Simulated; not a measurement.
# Molecular dynamics of AlNH5OF (part 1 of 3)

- system: AlNH5OF
- method: RKS LDA/def2-SVP

It belongs to a series of runs on one base structure; here: dynamics from the highest image of the converged band. Figures and captions count atoms from 1; the log counts them from 0 in places.

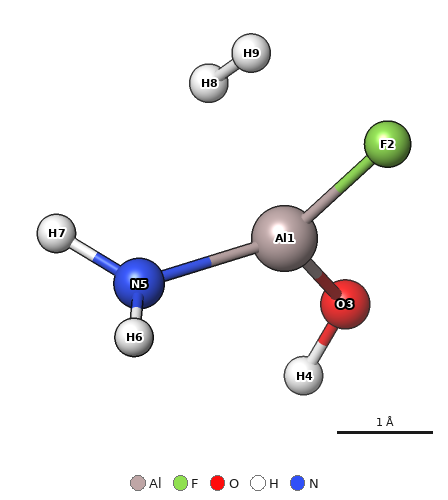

The structure as given in the input (ball-and-stick view, seen at a tilt; atoms are numbered from 1 in the order of the input). Sticks mark near contacts. Bond lengths as drawn: Al–F 1.67 Å, Al–N 1.77 Å, Al–O 1.70 Å, H–H 0.80 Å, H–N 1.02 Å and H–O 0.97 Å.

**Input**
```yaml
crystal:
  periodic: [false, false, false]
  atoms:
    - { symbol: Al, position_ang: [-0.102647, -0.180354, 0.153454] }
    - { symbol: F, position_ang: [-0.292136, -0.505796, 1.780792] }
    - { symbol: O, position_ang: [1.515156, -0.251728, -0.354306] }
    - { symbol: H, position_ang: [1.740702, -0.294915, -1.296893] }
    - { symbol: "N", position_ang: [-1.497541, -0.073075, -0.931689] }
    - { symbol: H, position_ang: [-2.114113, -0.865594, -1.130457] }
    - { symbol: H, position_ang: [-1.992892, 0.800733, -1.127652] }
    - { symbol: H, position_ang: [0.039097, 1.901948, 0.52387] }
    - { symbol: H, position_ang: [-0.225626, 1.576483, 1.199182] }
basis:
  gaussian: { orbitals: def2-SVP }
hamiltonian:
  xc: lda
md:
  timestep: 0.5
  n_steps: 200
  ensemble: nve
  temperature: 100.0
  initial_velocities: maxwell_boltzmann
  seed: 5300
```

Run on 2 threads of Arm Neoverse V1, 24 GiB of memory available, shared host.

Launch command:
```bash
dft run input.yaml --threads 2 --pin off --max-ram 3072MiB --backend cpu --events-out ev --progress --plain --runs-dir out
```

**Log**
```
Engine: dft, aarch64-unknown-linux-gnu
Functional definition: SPW92
  exchange = slater_x
  correlation = pw_c
946 factors; their error is unknown
mean field evaluation 1: about -12839.3644 eV, gradient 9.2e1 eV
mean field evaluation 2: about -12772.0871 eV, gradient 1.8e2 eV
mean field evaluation 4: about -12854.0562 eV, gradient 2.2e1 eV
mean field evaluation 8: about -12854.8837 eV, gradient 5.7e-2 eV
mean field evaluation 16: about -12854.8427 eV, gradient 4.3e-5 eV
mean field -12854.84274025 eV, -472.4067573787 hartree, gradient 4.3e-5 eV, S^2 0.000000; 0 other end points of the search recorded, 0 dependent functions left out
the calculation of the forces begins
reference -12854.84277840 eV, -472.4067587806 hartree; 21, 21 occupied and 64, 64 virtual orbitals, 946 factors
md step     0: t =     0.00 fs  T =   100.0 K  F+E_penalty+E_count = -12854.84274025 eV  E_kin = 0.090482 eV  conserved = -12854.75225825 eV  (25 SCF iters)
these checks for a lower state are left out or cut short: starts, cluster_reference, orbital_swaps, neighbouring_geometries, increment
946 factors; their error is unknown
mean field -12854.84189607 eV, -472.4067263558 hartree, gradient 2.1e-5 eV, S^2 0.000000; 0 other end points of the search recorded, 0 dependent functions left out
the calculation of the forces begins
reference -12854.84193422 eV, -472.4067277578 hartree; 21, 21 occupied and 64, 64 virtual orbitals, 946 factors
md step     1: t =     0.50 fs  T =    99.1 K  F+E_penalty+E_count = -12854.84189607 eV  E_kin = 0.089657 eV  conserved = -12854.75223946 eV  (28 SCF iters)
[... from here on the SCF iterations and repeated set-up lines of each step are left out, up to the last step ...]
md step     2: t =     1.00 fs  T =    96.7 K  F+E_penalty+E_count = -12854.83968606 eV  E_kin = 0.087492 eV  conserved = -12854.75219389 eV  (28 SCF iters)
md step     3: t =     1.50 fs  T =    93.6 K  F+E_penalty+E_count = -12854.83681640 eV  E_kin = 0.084673 eV  conserved = -12854.75214345 eV  (28 SCF iters)
md step     4: t =     2.00 fs  T =    90.6 K  F+E_penalty+E_count = -12854.83407258 eV  E_kin = 0.081962 eV  conserved = -12854.75211068 eV  (28 SCF iters)
md step     5: t =     2.50 fs  T =    88.3 K  F+E_penalty+E_count = -12854.83196583 eV  E_kin = 0.079857 eV  conserved = -12854.75210920 eV  (28 SCF iters)
md step     6: t =     3.00 fs  T =    86.6 K  F+E_penalty+E_count = -12854.83052101 eV  E_kin = 0.078383 eV  conserved = -12854.75213780 eV  (28 SCF iters)
md step     7: t =     3.50 fs  T =    85.2 K  F+E_penalty+E_count = -12854.82929685 eV  E_kin = 0.077116 eV  conserved = -12854.75218084 eV  (28 SCF iters)
md step     8: t =     4.00 fs  T =    83.3 K  F+E_penalty+E_count = -12854.82763035 eV  E_kin = 0.075415 eV  conserved = -12854.75221498 eV  (29 SCF iters)
md step     9: t =     4.50 fs  T =    80.4 K  F+E_penalty+E_count = -12854.82499932 eV  E_kin = 0.072779 eV  conserved = -12854.75222008 eV  (29 SCF iters)
md step    10: t =     5.00 fs  T =    76.4 K  F+E_penalty+E_count = -12854.82133328 eV  E_kin = 0.069143 eV  conserved = -12854.75218983 eV  (29 SCF iters)
md step    11: t =     5.50 fs  T =    71.8 K  F+E_penalty+E_count = -12854.81710670 eV  E_kin = 0.064970 eV  conserved = -12854.75213686 eV  (29 SCF iters)
md step    12: t =     6.00 fs  T =    67.5 K  F+E_penalty+E_count = -12854.81314052 eV  E_kin = 0.061053 eV  conserved = -12854.75208746 eV  (28 SCF iters)
md step    13: t =     6.50 fs  T =    64.2 K  F+E_penalty+E_count = -12854.81019840 eV  E_kin = 0.058132 eV  conserved = -12854.75206674 eV  (28 SCF iters)
md step    14: t =     7.00 fs  T =    62.5 K  F+E_penalty+E_count = -12854.80860284 eV  E_kin = 0.056519 eV  conserved = -12854.75208349 eV  (22 SCF iters)
md step    15: t =     7.50 fs  T =    61.9 K  F+E_penalty+E_count = -12854.80809920 eV  E_kin = 0.055974 eV  conserved = -12854.75212562 eV  (28 SCF iters)
md step    16: t =     8.00 fs  T =    61.7 K  F+E_penalty+E_count = -12854.80803744 eV  E_kin = 0.055868 eV  conserved = -12854.75216909 eV  (28 SCF iters)
md step    17: t =     8.50 fs  T =    61.4 K  F+E_penalty+E_count = -12854.80773961 eV  E_kin = 0.055547 eV  conserved = -12854.75219258 eV  (28 SCF iters)
md step    18: t =     9.00 fs  T =    60.4 K  F+E_penalty+E_count = -12854.80683168 eV  E_kin = 0.054644 eV  conserved = -12854.75218759 eV  (26 SCF iters)
md step    19: t =     9.50 fs  T =    58.8 K  F+E_penalty+E_count = -12854.80538166 eV  E_kin = 0.053222 eV  conserved = -12854.75215977 eV  (28 SCF iters)
md step    20: t =    10.00 fs  T =    57.1 K  F+E_penalty+E_count = -12854.80381577 eV  E_kin = 0.051692 eV  conserved = -12854.75212411 eV  (28 SCF iters)
md step    21: t =    10.50 fs  T =    55.9 K  F+E_penalty+E_count = -12854.80268480 eV  E_kin = 0.050587 eV  conserved = -12854.75209799 eV  (28 SCF iters)
md step    22: t =    11.00 fs  T =    55.6 K  F+E_penalty+E_count = -12854.80239151 eV  E_kin = 0.050297 eV  conserved = -12854.75209424 eV  (28 SCF iters)
md step    23: t =    11.50 fs  T =    56.2 K  F+E_penalty+E_count = -12854.80298982 eV  E_kin = 0.050874 eV  conserved = -12854.75211585 eV  (28 SCF iters)
md step    24: t =    12.00 fs  T =    57.5 K  F+E_penalty+E_count = -12854.80414085 eV  E_kin = 0.051987 eV  conserved = -12854.75215368 eV  (28 SCF iters)
md step    25: t =    12.50 fs  T =    58.7 K  F+E_penalty+E_count = -12854.80525904 eV  E_kin = 0.053070 eV  conserved = -12854.75218935 eV  (28 SCF iters)
md step    26: t =    13.00 fs  T =    59.2 K  F+E_penalty+E_count = -12854.80579777 eV  E_kin = 0.053594 eV  conserved = -12854.75220401 eV  (28 SCF iters)
md step    27: t =    13.50 fs  T =    59.0 K  F+E_penalty+E_count = -12854.80553681 eV  E_kin = 0.053347 eV  conserved = -12854.75218948 eV  (28 SCF iters)
md step    28: t =    14.00 fs  T =    58.1 K  F+E_penalty+E_count = -12854.80470269 eV  E_kin = 0.052548 eV  conserved = -12854.75215460 eV  (28 SCF iters)
md step    29: t =    14.50 fs  T =    57.1 K  F+E_penalty+E_count = -12854.80383097 eV  E_kin = 0.051710 eV  conserved = -12854.75212060 eV  (28 SCF iters)
md step    30: t =    15.00 fs  T =    56.7 K  F+E_penalty+E_count = -12854.80344326 eV  E_kin = 0.051336 eV  conserved = -12854.75210723 eV  (28 SCF iters)
md step    31: t =    15.50 fs  T =    57.1 K  F+E_penalty+E_count = -12854.80374755 eV  E_kin = 0.051628 eV  conserved = -12854.75211982 eV  (28 SCF iters)
md step    32: t =    16.00 fs  T =    57.9 K  F+E_penalty+E_count = -12854.80455482 eV  E_kin = 0.052407 eV  conserved = -12854.75214740 eV  (28 SCF iters)
md step    33: t =    16.50 fs  T =    58.9 K  F+E_penalty+E_count = -12854.80544146 eV  E_kin = 0.053269 eV  conserved = -12854.75217227 eV  (28 SCF iters)
md step    34: t =    17.00 fs  T =    59.5 K  F+E_penalty+E_count = -12854.80601739 eV  E_kin = 0.053835 eV  conserved = -12854.75218214 eV  (28 SCF iters)
md step    35: t =    17.50 fs  T =    59.6 K  F+E_penalty+E_count = -12854.80612084 eV  E_kin = 0.053946 eV  conserved = -12854.75217514 eV  (28 SCF iters)
md step    36: t =    18.00 fs  T =    59.3 K  F+E_penalty+E_count = -12854.80585265 eV  E_kin = 0.053695 eV  conserved = -12854.75215812 eV  (29 SCF iters)
md step    37: t =    18.50 fs  T =    58.9 K  F+E_penalty+E_count = -12854.80547433 eV  E_kin = 0.053333 eV  conserved = -12854.75214105 eV  (26 SCF iters)
md step    38: t =    19.00 fs  T =    58.7 K  F+E_penalty+E_count = -12854.80525224 eV  E_kin = 0.053120 eV  conserved = -12854.75213231 eV  (28 SCF iters)
md step    39: t =    19.50 fs  T =    58.8 K  F+E_penalty+E_count = -12854.80532306 eV  E_kin = 0.053187 eV  conserved = -12854.75213617 eV  (28 SCF iters)
md step    40: t =    20.00 fs  T =    59.1 K  F+E_penalty+E_count = -12854.80562551 eV  E_kin = 0.053474 eV  conserved = -12854.75215159 eV  (28 SCF iters)
md step    41: t =    20.50 fs  T =    59.4 K  F+E_penalty+E_count = -12854.80591849 eV  E_kin = 0.053746 eV  conserved = -12854.75217205 eV  (28 SCF iters)
md step    42: t =    21.00 fs  T =    59.3 K  F+E_penalty+E_count = -12854.80588559 eV  E_kin = 0.053698 eV  conserved = -12854.75218752 eV  (28 SCF iters)
md step    43: t =    21.50 fs  T =    58.7 K  F+E_penalty+E_count = -12854.80529221 eV  E_kin = 0.053103 eV  conserved = -12854.75218913 eV  (28 SCF iters)
md step    44: t =    22.00 fs  T =    57.4 K  F+E_penalty+E_count = -12854.80411906 eV  E_kin = 0.051943 eV  conserved = -12854.75217559 eV  (28 SCF iters)
md step    45: t =    22.50 fs  T =    55.7 K  F+E_penalty+E_count = -12854.80257841 eV  E_kin = 0.050423 eV  conserved = -12854.75215547 eV  (28 SCF iters)
md step    46: t =    23.00 fs  T =    54.0 K  F+E_penalty+E_count = -12854.80097819 eV  E_kin = 0.048835 eV  conserved = -12854.75214294 eV  (28 SCF iters)
md step    47: t =    23.50 fs  T =    52.3 K  F+E_penalty+E_count = -12854.79950996 eV  E_kin = 0.047363 eV  conserved = -12854.75214684 eV  (28 SCF iters)
md step    48: t =    24.00 fs  T =    50.8 K  F+E_penalty+E_count = -12854.79811847 eV  E_kin = 0.045955 eV  conserved = -12854.75216327 eV  (28 SCF iters)
md step    49: t =    24.50 fs  T =    49.0 K  F+E_penalty+E_count = -12854.79655912 eV  E_kin = 0.044380 eV  conserved = -12854.75217882 eV  (28 SCF iters)
md step    50: t =    25.00 fs  T =    46.9 K  F+E_penalty+E_count = -12854.79459995 eV  E_kin = 0.042419 eV  conserved = -12854.75218053 eV  (28 SCF iters)
md step    51: t =    25.50 fs  T =    44.3 K  F+E_penalty+E_count = -12854.79221702 eV  E_kin = 0.040052 eV  conserved = -12854.75216512 eV  (28 SCF iters)
md step    52: t =    26.00 fs  T =    41.5 K  F+E_penalty+E_count = -12854.78964842 eV  E_kin = 0.037509 eV  conserved = -12854.75213978 eV  (28 SCF iters)
md step    53: t =    26.50 fs  T =    38.9 K  F+E_penalty+E_count = -12854.78728703 eV  E_kin = 0.035170 eV  conserved = -12854.75211684 eV  (28 SCF iters)
md step    54: t =    27.00 fs  T =    36.9 K  F+E_penalty+E_count = -12854.78549141 eV  E_kin = 0.033385 eV  conserved = -12854.75210663 eV  (28 SCF iters)
md step    55: t =    27.50 fs  T =    35.7 K  F+E_penalty+E_count = -12854.78442404 eV  E_kin = 0.032311 eV  conserved = -12854.75211280 eV  (28 SCF iters)
md step    56: t =    28.00 fs  T =    35.2 K  F+E_penalty+E_count = -12854.78399227 eV  E_kin = 0.031861 eV  conserved = -12854.75213128 eV  (26 SCF iters)
md step    57: t =    28.50 fs  T =    35.1 K  F+E_penalty+E_count = -12854.78391085 eV  E_kin = 0.031759 eV  conserved = -12854.75215231 eV  (28 SCF iters)
md step    58: t =    29.00 fs  T =    35.0 K  F+E_penalty+E_count = -12854.78385462 eV  E_kin = 0.031690 eV  conserved = -12854.75216453 eV  (28 SCF iters)
md step    59: t =    29.50 fs  T =    34.8 K  F+E_penalty+E_count = -12854.78363611 eV  E_kin = 0.031476 eV  conserved = -12854.75216005 eV  (28 SCF iters)
md step    60: t =    30.00 fs  T =    34.5 K  F+E_penalty+E_count = -12854.78332658 eV  E_kin = 0.031187 eV  conserved = -12854.75213917 eV  (28 SCF iters)
md step    61: t =    30.50 fs  T =    34.4 K  F+E_penalty+E_count = -12854.78324755 eV  E_kin = 0.031135 eV  conserved = -12854.75211230 eV  (28 SCF iters)
md step    62: t =    31.00 fs  T =    35.0 K  F+E_penalty+E_count = -12854.78380708 eV  E_kin = 0.031711 eV  conserved = -12854.75209617 eV  (28 SCF iters)
md step    63: t =    31.50 fs  T =    36.6 K  F+E_penalty+E_count = -12854.78524326 eV  E_kin = 0.033139 eV  conserved = -12854.75210432 eV  (29 SCF iters)
md step    64: t =    32.00 fs  T =    39.0 K  F+E_penalty+E_count = -12854.78742149 eV  E_kin = 0.035284 eV  conserved = -12854.75213709 eV  (29 SCF iters)
md step    65: t =    32.50 fs  T =    41.6 K  F+E_penalty+E_count = -12854.78983304 eV  E_kin = 0.037653 eV  conserved = -12854.75217959 eV  (29 SCF iters)
md step    66: t =    33.00 fs  T =    43.8 K  F+E_penalty+E_count = -12854.79182293 eV  E_kin = 0.039612 eV  conserved = -12854.75221044 eV  (29 SCF iters)
md step    67: t =    33.50 fs  T =    45.0 K  F+E_penalty+E_count = -12854.79291616 eV  E_kin = 0.040701 eV  conserved = -12854.75221492 eV  (28 SCF iters)
md step    68: t =    34.00 fs  T =    45.1 K  F+E_penalty+E_count = -12854.79304425 eV  E_kin = 0.040851 eV  conserved = -12854.75219300 eV  (28 SCF iters)
md step    69: t =    34.50 fs  T =    44.6 K  F+E_penalty+E_count = -12854.79254875 eV  E_kin = 0.040391 eV  conserved = -12854.75215785 eV  (28 SCF iters)
md step    70: t =    35.00 fs  T =    44.0 K  F+E_penalty+E_count = -12854.79197946 eV  E_kin = 0.039852 eV  conserved = -12854.75212787 eV  (28 SCF iters)
md step    71: t =    35.50 fs  T =    43.9 K  F+E_penalty+E_count = -12854.79180792 eV  E_kin = 0.039690 eV  conserved = -12854.75211777 eV  (28 SCF iters)
md step    72: t =    36.00 fs  T =    44.3 K  F+E_penalty+E_count = -12854.79219527 eV  E_kin = 0.040063 eV  conserved = -12854.75213265 eV  (28 SCF iters)
md step    73: t =    36.50 fs  T =    45.0 K  F+E_penalty+E_count = -12854.79291048 eV  E_kin = 0.040744 eV  conserved = -12854.75216626 eV  (28 SCF iters)
md step    74: t =    37.00 fs  T =    45.6 K  F+E_penalty+E_count = -12854.79342808 eV  E_kin = 0.041225 eV  conserved = -12854.75220338 eV  (28 SCF iters)
md step    75: t =    37.50 fs  T =    45.2 K  F+E_penalty+E_count = -12854.79316834 eV  E_kin = 0.040943 eV  conserved = -12854.75222540 eV  (26 SCF iters)
md step    76: t =    38.00 fs  T =    43.7 K  F+E_penalty+E_count = -12854.79178699 eV  E_kin = 0.039568 eV  conserved = -12854.75221879 eV  (28 SCF iters)
md step    77: t =    38.50 fs  T =    41.1 K  F+E_penalty+E_count = -12854.78938376 eV  E_kin = 0.037201 eV  conserved = -12854.75218281 eV  (28 SCF iters)
md step    78: t =    39.00 fs  T =    38.0 K  F+E_penalty+E_count = -12854.78650934 eV  E_kin = 0.034377 eV  conserved = -12854.75213276 eV  (28 SCF iters)
md step    79: t =    39.50 fs  T =    35.2 K  F+E_penalty+E_count = -12854.78392788 eV  E_kin = 0.031834 eV  conserved = -12854.75209375 eV  (21 SCF iters)
md step    80: t =    40.00 fs  T =    33.3 K  F+E_penalty+E_count = -12854.78223244 eV  E_kin = 0.030146 eV  conserved = -12854.75208681 eV  (21 SCF iters)
md step    81: t =    40.50 fs  T =    32.5 K  F+E_penalty+E_count = -12854.78152707 eV  E_kin = 0.029412 eV  conserved = -12854.75211520 eV  (22 SCF iters)
md step    82: t =    41.00 fs  T =    32.3 K  F+E_penalty+E_count = -12854.78137977 eV  E_kin = 0.029218 eV  conserved = -12854.75216142 eV  (22 SCF iters)
md step    83: t =    41.50 fs  T =    31.9 K  F+E_penalty+E_count = -12854.78108588 eV  E_kin = 0.028887 eV  conserved = -12854.75219864 eV  (22 SCF iters)
md step    84: t =    42.00 fs  T =    30.8 K  F+E_penalty+E_count = -12854.78007659 eV  E_kin = 0.027870 eV  conserved = -12854.75220684 eV  (22 SCF iters)
md step    85: t =    42.50 fs  T =    28.8 K  F+E_penalty+E_count = -12854.77822749 eV  E_kin = 0.026044 eV  conserved = -12854.75218306 eV  (22 SCF iters)
md step    86: t =    43.00 fs  T =    26.3 K  F+E_penalty+E_count = -12854.77590902 eV  E_kin = 0.023769 eV  conserved = -12854.75214045 eV  (23 SCF iters)
md step    87: t =    43.50 fs  T =    24.0 K  F+E_penalty+E_count = -12854.77378595 eV  E_kin = 0.021686 eV  conserved = -12854.75209989 eV  (22 SCF iters)
md step    88: t =    44.00 fs  T =    22.6 K  F+E_penalty+E_count = -12854.77249307 eV  E_kin = 0.020413 eV  conserved = -12854.75207997 eV  (22 SCF iters)
md step    89: t =    44.50 fs  T =    22.4 K  F+E_penalty+E_count = -12854.77234408 eV  E_kin = 0.020255 eV  conserved = -12854.75208944 eV  (23 SCF iters)
md step    90: t =    45.00 fs  T =    23.3 K  F+E_penalty+E_count = -12854.77319182 eV  E_kin = 0.021067 eV  conserved = -12854.75212460 eV  (22 SCF iters)
md step    91: t =    45.50 fs  T =    24.7 K  F+E_penalty+E_count = -12854.77448806 eV  E_kin = 0.022318 eV  conserved = -12854.75217024 eV  (23 SCF iters)
md step    92: t =    46.00 fs  T =    25.8 K  F+E_penalty+E_count = -12854.77552329 eV  E_kin = 0.023318 eV  conserved = -12854.75220537 eV  (28 SCF iters)
md step    93: t =    46.50 fs  T =    26.0 K  F+E_penalty+E_count = -12854.77575625 eV  E_kin = 0.023544 eV  conserved = -12854.75221191 eV  (28 SCF iters)
md step    94: t =    47.00 fs  T =    25.3 K  F+E_penalty+E_count = -12854.77509212 eV  E_kin = 0.022908 eV  conserved = -12854.75218444 eV  (28 SCF iters)
md step    95: t =    47.50 fs  T =    24.1 K  F+E_penalty+E_count = -12854.77395987 eV  E_kin = 0.021824 eV  conserved = -12854.75213565 eV  (28 SCF iters)
md step    96: t =    48.00 fs  T =    23.2 K  F+E_penalty+E_count = -12854.77311347 eV  E_kin = 0.021022 eV  conserved = -12854.75209125 eV  (22 SCF iters)
md step    97: t =    48.50 fs  T =    23.4 K  F+E_penalty+E_count = -12854.77323615 eV  E_kin = 0.021161 eV  conserved = -12854.75207561 eV  (26 SCF iters)
md step    98: t =    49.00 fs  T =    24.8 K  F+E_penalty+E_count = -12854.77456870 eV  E_kin = 0.022472 eV  conserved = -12854.75209645 eV  (21 SCF iters)
md step    99: t =    49.50 fs  T =    27.2 K  F+E_penalty+E_count = -12854.77679155 eV  E_kin = 0.024651 eV  conserved = -12854.75214021 eV  (21 SCF iters)
md step   100: t =    50.00 fs  T =    29.9 K  F+E_penalty+E_count = -12854.77923000 eV  E_kin = 0.027048 eV  conserved = -12854.75218151 eV  (21 SCF iters)
md step   101: t =    50.50 fs  T =    32.1 K  F+E_penalty+E_count = -12854.78124094 eV  E_kin = 0.029042 eV  conserved = -12854.75219906 eV  (21 SCF iters)
md step   102: t =    51.00 fs  T =    33.6 K  F+E_penalty+E_count = -12854.78254323 eV  E_kin = 0.030357 eV  conserved = -12854.75218637 eV  (21 SCF iters)
md step   103: t =    51.50 fs  T =    34.5 K  F+E_penalty+E_count = -12854.78332389 eV  E_kin = 0.031171 eV  conserved = -12854.75215247 eV  (21 SCF iters)
md step   104: t =    52.00 fs  T =    35.4 K  F+E_penalty+E_count = -12854.78410192 eV  E_kin = 0.031986 eV  conserved = -12854.75211569 eV  (22 SCF iters)
md step   105: t =    52.50 fs  T =    36.9 K  F+E_penalty+E_count = -12854.78544813 eV  E_kin = 0.033354 eV  conserved = -12854.75209369 eV  (22 SCF iters)
md step   106: t =    53.00 fs  T =    39.4 K  F+E_penalty+E_count = -12854.78770509 eV  E_kin = 0.035608 eV  conserved = -12854.75209689 eV  (22 SCF iters)
```

Cost: the LDA/def2-SVP dynamics run behind this (9 atoms in its input) needed 2.7 min (wall time) on 2 threads of Arm Neoverse V1. The machine was shared, so the time is rough. The program was a development build.
